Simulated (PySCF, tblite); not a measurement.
# C4H7N: changes of charge

Wanted: changes of charge for C4H7N (`C1=NCCC1`).

Programs: tblite 0.8.0 and PySCF 2.14.0, with routines of our own; each step states its level. All values are computed. Atoms count from 0.

## Step 1: The starting structure

12 atoms, charge 0, multiplicity 1; geometry from: start built from the parent or by distance geometry.

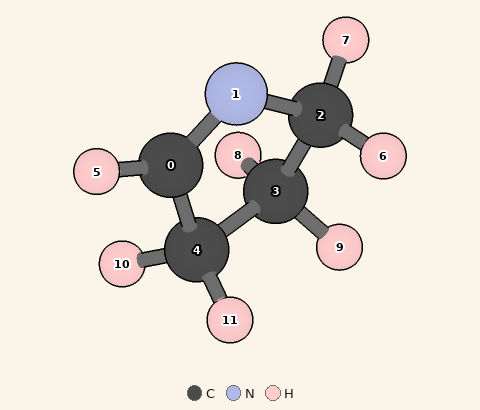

The starting geometry (carbon dark grey, nitrogen light blue, hydrogen pink).

## Step 2: Geometry optimisation with GFN2-xTB

The job: settings as JSON, then the geometry in Å.

```
{"job": {"kind": "relax", "xc": "GFN2-xTB", "basis": "xTB"}, "charge": 0, "multiplicity": 1}
C     -0.499700     1.159700    -0.582900
N      0.717200     1.286700    -0.405000
C      1.220000     0.133000     0.310800
C      0.193100    -0.947000     0.105400
C     -1.076300    -0.104900    -0.020800
H     -1.176500     1.896100    -1.099800
H      1.228700     0.373600     1.379700
H      2.215000    -0.109800    -0.087800
H      0.355800    -1.586200    -0.778200
H      0.137700    -1.611100     1.026800
H     -1.730700    -0.528800    -0.835000
H     -1.581900     0.037300     0.934800
```

Run with:

```sh
$ OMP_NUM_THREADS=1 python redox_run.py task.json out
```

This one command runs all jobs of the session in turn.

Log:

```text
step      E/eV     max force
  0    -408.84704    2.339
  1    -408.98247    2.129
  2    -409.03919    0.753
  3    -409.06923    0.539
  4    -409.10464    0.382
  5    -409.11815    0.281
  6    -409.13114    0.226
  7    -409.13773    0.188
  8    -409.14155    0.137
  9    -409.14319    0.117
 10    -409.14452    0.119
 11    -409.14604    0.119
 12    -409.14771    0.132
 13    -409.14901    0.086
 14    -409.14979    0.070
 15    -409.15037    0.080
 16    -409.15108    0.079
 17    -409.15196    0.078
 18    -409.15296    0.084
 19    -409.15411    0.107
 20    -409.15550    0.141
 21    -409.15709    0.126
 22    -409.15867    0.099
 23    -409.16000    0.094
 24    -409.16115    0.090
 25    -409.16245    0.123
 26    -409.16405    0.122
 27    -409.16574    0.119
 28    -409.16729    0.090
 29    -409.16866    0.102
 30    -409.17011    0.121
 31    -409.17181    0.122
 32    -409.17341    0.090
 33    -409.17455    0.081
 34    -409.17544    0.084
 35    -409.17622    0.062
 36    -409.17661    0.098
 37    -409.17690    0.086
 38    -409.17733    0.042
 39    -409.17755    0.028
 40    -409.17777    0.020
 41    -409.17785    0.019
 42    -409.17789    0.021
 43    -409.17794    0.021
 44    -409.17800    0.019
 45    -409.17803    0.016
 46    -409.17805    0.010
```

Relaxation path: (not every step is listed)

| step | energy from step 0 (eV) | largest force (eV/Å) |
| --- | --- | --- |
| 0 | 0.0000 | 2.3394 |
| 1 | -0.1354 | 2.1293 |
| 2 | -0.1922 | 0.7532 |
| 3 | -0.2222 | 0.5390 |
| 4 | -0.2576 | 0.3822 |
| 5 | -0.2711 | 0.2814 |
| 6 | -0.2841 | 0.2257 |
| 7 | -0.2907 | 0.1883 |
| 8 | -0.2945 | 0.1365 |
| 11 | -0.2990 | 0.1191 |
| 14 | -0.3028 | 0.0702 |
| 17 | -0.3049 | 0.0782 |
| 20 | -0.3085 | 0.1411 |
| 23 | -0.3130 | 0.0943 |
| 26 | -0.3170 | 0.1219 |
| 29 | -0.3216 | 0.1021 |
| 32 | -0.3264 | 0.0900 |
| 35 | -0.3292 | 0.0617 |
| 38 | -0.3303 | 0.0418 |
| 41 | -0.3308 | 0.0188 |
| 42 | -0.3308 | 0.0213 |
| 43 | -0.3309 | 0.0206 |
| 44 | -0.3310 | 0.0188 |
| 45 | -0.3310 | 0.0164 |
| 46 | -0.3310 | 0.0096 |

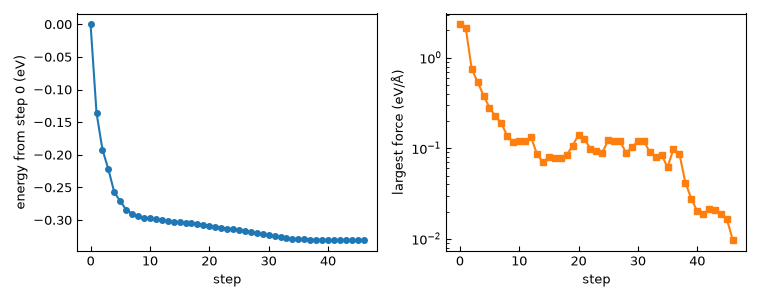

Energy and force, step by step.

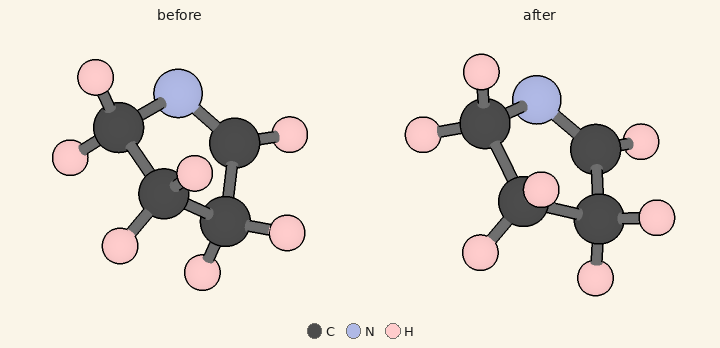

Before and after, at one scale.

Close pairs (by a distance rule), those that changed most:

| bond | before (Å) | after (Å) | change (Å) |
| --- | --- | --- | --- |
| C3–H9 | 1.137 | 1.088 | -0.049 |
| C0–H5 | 1.126 | 1.079 | -0.047 |
| C2–C3 | 1.504 | 1.552 | +0.047 |
| C4–H10 | 1.127 | 1.091 | -0.036 |
| C0–N1 | 1.236 | 1.256 | +0.020 |
| C3–H8 | 1.103 | 1.089 | -0.014 |
| C3–C4 | 1.529 | 1.536 | +0.008 |
| C2–H7 | 1.099 | 1.092 | -0.007 |

The next job starts from the end point, and lists it.

## Step 3: Infrared spectrum with GFN2-xTB

The job: settings as JSON, then the geometry in Å.

```
{"job": {"kind": "ir", "xc": "GFN2-xTB", "basis": "xTB"}, "charge": 0, "multiplicity": 1}
C     -0.550985     1.204623    -0.447109
N      0.674694     1.366705    -0.224223
C      1.264237     0.136041     0.241188
C      0.144059    -0.937453     0.261122
C     -1.106066    -0.169509    -0.193971
H     -1.164542     2.018974    -0.798673
H      1.690144     0.316285     1.231311
H      2.086841    -0.124476    -0.428803
H      0.380140    -1.753487    -0.419654
H      0.019697    -1.352550     1.259455
H     -1.551190    -0.577487    -1.102749
H     -1.884633    -0.129037     0.570053
```

Log:

```text
mode    cm-1     km/mol
  1      51.5      2.87
  2     394.6      6.45
  3     704.7      2.77
  4     742.4      9.37
  5     806.1      4.60
  6     844.3      0.08
  7     904.7      1.59
  8     966.6     27.25
  9     968.2     10.15
 10    1022.3     10.59
 11    1046.3      0.01
 12    1076.4     15.19
 13    1124.9      1.06
 14    1176.2      0.24
 15    1206.8      0.65
 16    1219.9     19.57
 17    1244.0      5.96
 18    1278.8      0.39
 19    1296.3      6.13
 20    1452.5      5.85
 21    1464.8      2.30
 22    1495.6      3.02
 23    1732.3     79.27
 24    2949.3     24.63
 25    2964.9     14.62
 26    2976.1     31.16
 27    2987.8     34.95
 28    3008.3     59.44
 29    3020.8     31.96
 30    3095.0     42.68
ZPE 270.492  H(298)-E 285.278  G(298)-E 198.264 kJ/mol  S 291.85 J/(mol K)
```

Which atoms move in the most intense modes:

| cm⁻¹ | km/mol | atoms |
| --- | --- | --- |
| 967 | 27.2 | C4 22 %, H5 20 %, C0 18 %, C2 11 % |
| 1732 | 79.3 | C0 52 %, N1 45 % |
| 2949 | 24.6 | H6 52 %, H7 38 % |
| 2976 | 31.2 | H7 54 %, H6 40 % |
| 2988 | 35.0 | H10 56 %, H11 37 % |
| 3008 | 59.4 | H8 53 %, H9 33 % |
| 3021 | 32.0 | H9 57 %, H8 37 % |
| 3095 | 42.7 | H5 92 % |

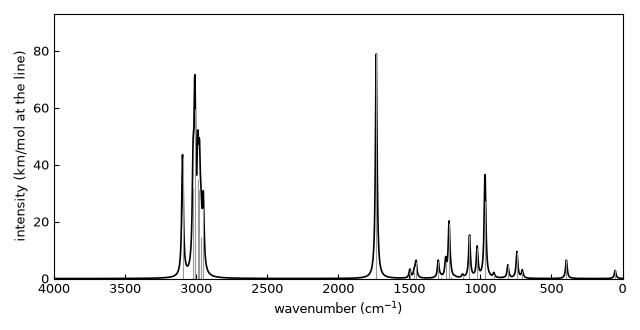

The infrared spectrum from these modes, unscaled. Lines are broadened to a width of 14 cm⁻¹ (Lorentzian).

## Step 4: Relaxing the molecule at PBE0-D3(BJ)/def2-SVP

Settings changed since step 3:

```diff
@@ -1,2 +1,2 @@
-{"job": {"kind": "ir", "xc": "GFN2-xTB", "basis": "xTB"}, "charge": 0, "multiplicity": 1}
+{"job": {"xc": "PBE0", "basis": "def2-SVP", "d3": "d3bj", "grid": 1, "kind": "geom"}, "charge": 0, "multiplicity": 1}
 C     -0.550985     1.204623    -0.447109
```

Log:

```text
step   0  E = -210.97106994  max force = 0.014182
step   1  E = -210.97232788  max force = 0.002798
step   2  E = -210.97235193  max force = 0.000105
step   3  E = -210.97236340  max force = 0.000472
step   4  E = -210.97236506  max force = 0.000113
optimisation converged
```

Wall time 13 s (1 thread of Arm Neoverse V2, shared host); peak memory 0.44 GiB.

Relaxation path:

| step | energy from step 0 (eV) | largest force component (eV/Å) |
| --- | --- | --- |
| 0 | 0.0000 | 0.7293 |
| 1 | -0.0342 | 0.1439 |
| 2 | -0.0349 | 0.0054 |
| 3 | -0.0352 | 0.0243 |
| 4 | -0.0352 | 0.0058 |

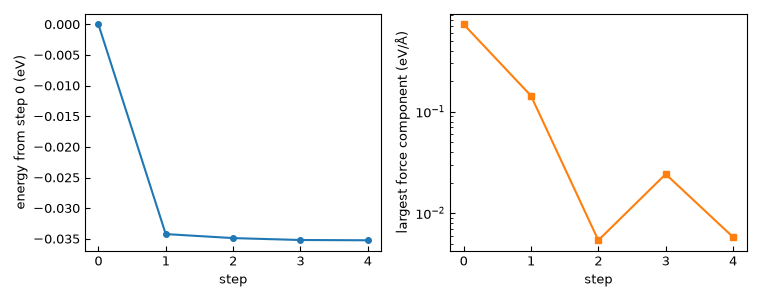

Energy and largest force along the relaxation.

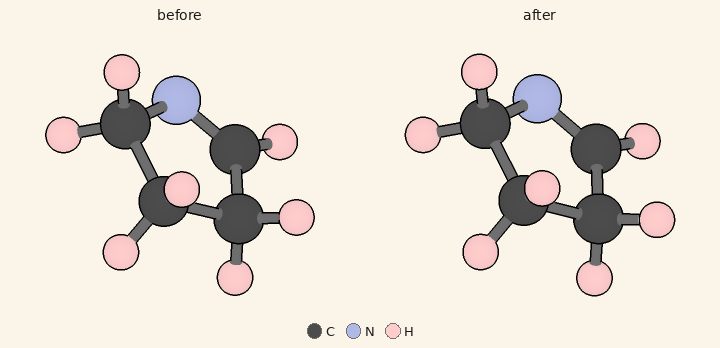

The geometry before (left) and after (right).

Close pairs (by a distance rule), those that changed most:

| bond | before (Å) | after (Å) | change (Å) |
| --- | --- | --- | --- |
| C0–H5 | 1.079 | 1.099 | +0.021 |
| N1–C2 | 1.442 | 1.454 | +0.012 |
| C4–H11 | 1.092 | 1.104 | +0.012 |
| C4–H10 | 1.091 | 1.103 | +0.012 |
| C0–N1 | 1.256 | 1.268 | +0.012 |
| C3–H9 | 1.088 | 1.099 | +0.011 |
| C3–H8 | 1.089 | 1.099 | +0.011 |
| C2–H6 | 1.093 | 1.103 | +0.011 |

The final coordinates are the input of the step that follows.

| at the end point | value |
| --- | --- |
| rotational constants (GHz, main isotopes) | 7.783, 7.420, 4.088 |
| dipole moment (D) | 2.09 |

## Step 5: Harmonic vibrations (C4H7N): PBE0-D3(BJ)/def2-SVP

The job: settings as JSON, then the geometry in Å.

```
{"job": {"xc": "PBE0", "basis": "def2-SVP", "d3": "d3bj", "grid": 2, "kind": "hessian"}, "charge": 0, "multiplicity": 1}
C     -0.557680     1.202821    -0.463997
N      0.677532     1.384776    -0.243104
C      1.263062     0.146787     0.245979
C      0.154845    -0.934160     0.256926
C     -1.105271    -0.171976    -0.186788
H     -1.185742     2.025104    -0.834876
H      1.688780     0.332019     1.246863
H      2.117097    -0.121902    -0.397746
H      0.390002    -1.755653    -0.434897
H      0.032251    -1.383081     1.252700
H     -1.585897    -0.596631    -1.083999
H     -1.889671    -0.128821     0.588265
```

Log:

```text
coarse grid: 9752 points
cycle   1  E = -210.9143421855  dE =  5.306e-01  |g| = 3.191e-01  |ddm| = 3.507e+00
cycle   2  E = -210.8900087183  dE =  2.433e-02  |g| = 4.707e-01  |ddm| = 9.031e-01
cycle   3  E = -210.9413324228  dE = -5.132e-02  |g| = 8.654e-02  |ddm| = 5.274e-01
cycle   4  E = -210.9428511717  dE = -1.519e-03  |g| = 3.395e-02  |ddm| = 9.816e-02
cycle   5  E = -210.9431240880  dE = -2.729e-04  |g| = 4.214e-03  |ddm| = 3.545e-02
cycle   6  E = -210.9431278337  dE = -3.746e-06  |g| = 1.267e-03  |ddm| = 6.552e-03
final grid: 93432 points
cycle   7  E = -210.9723692878  dE = -1.970e-05  |g| = 6.673e-03  |ddm| = 2.532e-02
cycle   8  E = -210.9723647670  dE =  4.521e-06  |g| = 8.009e-03  |ddm| = 1.491e-02
cycle   9  E = -210.9723812051  dE = -1.644e-05  |g| = 7.320e-04  |ddm| = 8.010e-03
cycle  10  E = -210.9723813055  dE = -1.004e-07  |g| = 3.734e-04  |ddm| = 9.296e-04
cycle  11  E = -210.9723813362  dE = -3.066e-08  |g| = 4.429e-05  |ddm| = 3.399e-04
cycle  12  E = -210.9723813366  dE = -4.042e-10  |g| = 2.118e-05  |ddm| = 7.368e-05
cycle  13  E = -210.9723813367  dE = -1.070e-10  |g| = 1.408e-06  |ddm| = 2.505e-05
cycle  14  E = -210.9723813367  dE = -3.979e-13  |g| = 7.564e-07  |ddm| = 2.122e-06
converged SCF energy = -210.9723813367

mode    cm-1
  1     -95.3
  2     402.8
  3     709.7
  4     745.6
  5     835.3
  6     858.2
  7     910.3
  8     935.9
  9     941.9
 10    1005.6
 11    1053.3
 12    1085.0
 13    1167.5
 14    1225.7
 15    1250.1
 16    1275.5
 17    1293.6
 18    1332.4
 19    1348.5
 20    1441.1
 21    1456.7
 22    1480.7
 23    1767.9
 24    3063.6
 25    3063.9
 26    3099.0
 27    3107.1
 28    3109.1
 29    3154.1
 30    3160.6
ZPE 277.392  H(298)-E 291.860  G(298)-E 205.429 kJ/mol  S 289.89 J/(mol K)
```

It took 2 min on 1 thread of Arm Neoverse V2, shared host; peak memory 1.5 GiB.

Zero-point energy 277.39 kJ/mol (xTB gave 270.49). The log holds an imaginary mode, so this geometry is no minimum and the value is not that of one.

## Step 6: Geometry optimisation at PBE0-D3(BJ)/def2-SVP

The job: settings as JSON, then the geometry in Å.

```
{"job": {"xc": "PBE0", "basis": "def2-SVP", "d3": "d3bj", "grid": 1, "kind": "geom"}, "charge": 0, "multiplicity": 1}
C     -0.553043     1.196478    -0.485081
N      0.682286     1.378486    -0.263920
C      1.253120     0.156318     0.284082
C      0.163641    -0.943088     0.216157
C     -1.112078    -0.162054    -0.148530
H     -1.175118     2.010818    -0.883620
H      1.586342     0.365311     1.320763
H      2.168658    -0.106065    -0.279455
H      0.404286    -1.686529    -0.567252
H      0.064798    -1.499412     1.166094
H     -1.676890    -0.597081    -0.994705
H     -1.831829    -0.078408     0.690960
```

Log:

```text
step   0  E = -210.97247969  max force = 0.003557
step   1  E = -210.95812088  max force = 0.077565
step   2  E = -210.96986768  max force = 0.028707
step   3  E = -210.97208130  max force = 0.010667
step   4  E = -210.97250332  max force = 0.001234
step   5  E = -210.97251406  max force = 0.000641
step   6  E = -210.97252378  max force = 0.000507
step   7  E = -210.97253869  max force = 0.001097
step   8  E = -210.97261517  max force = 0.004518
step   9  E = -210.97266136  max force = 0.006216
step  10  E = -210.97271562  max force = 0.003742
step  11  E = -210.97275068  max force = 0.000173
step  12  E = -210.97275178  max force = 0.000159
optimisation converged
```

Run time: 35 s. Hardware: 1 thread of Arm Neoverse V2, shared host; peak memory 0.44 GiB.

The steps of the relaxation: (the energy doesn't fall at every step)

| step | energy from step 0 (eV) | largest force component (eV/Å) |
| --- | --- | --- |
| 0 | 0.0000 | 0.1829 |
| 1 | 0.3907 | 3.9886 |
| 2 | 0.0711 | 1.4762 |
| 3 | 0.0108 | 0.5485 |
| 4 | -0.0006 | 0.0635 |
| 5 | -0.0009 | 0.0330 |
| 6 | -0.0012 | 0.0261 |
| 7 | -0.0016 | 0.0564 |
| 8 | -0.0037 | 0.2323 |
| 9 | -0.0049 | 0.3196 |
| 10 | -0.0064 | 0.1924 |
| 11 | -0.0074 | 0.0089 |
| 12 | -0.0074 | 0.0082 |

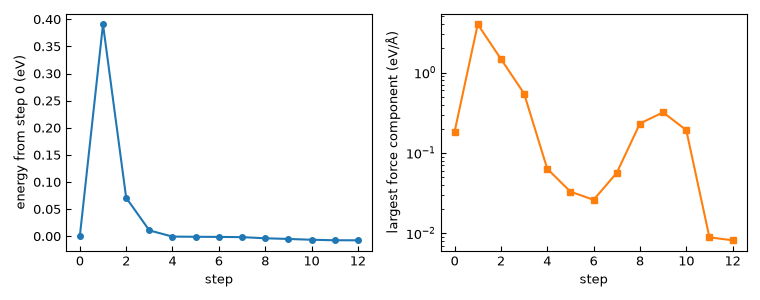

Energy and largest force along the relaxation.

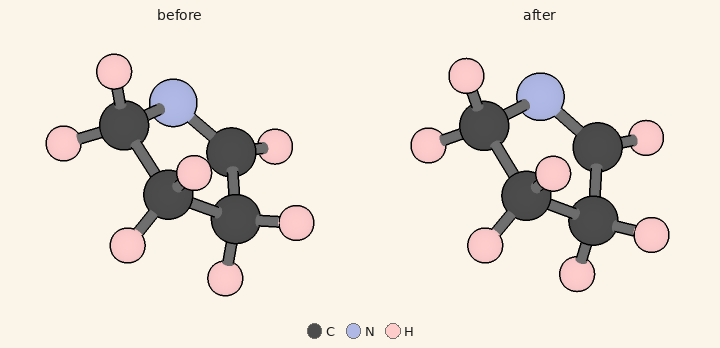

Before and after, at one scale.

Distances of close pairs at the start and the end, largest changes first:

| bond | before (Å) | after (Å) | change (Å) |
| --- | --- | --- | --- |
| C2–C3 | 1.549 | 1.541 | -0.008 |
| C3–H9 | 1.105 | 1.099 | -0.006 |
| C3–C4 | 1.540 | 1.533 | -0.006 |
| C3–H8 | 1.107 | 1.101 | -0.005 |
| C2–H7 | 1.107 | 1.101 | -0.005 |
| C4–H10 | 1.106 | 1.101 | -0.005 |
| C2–H6 | 1.109 | 1.105 | -0.004 |
| C4–H11 | 1.109 | 1.106 | -0.003 |

The end geometry stands in the next job.

| at the end point | value |
| --- | --- |
| point group (found at 0.08 Å tolerance) | C1 |
| rotational constants (GHz, main isotopes) | 7.813, 7.452, 4.150 |
| dipole moment (D) | 2.10 |

[end of part 1 of 3]
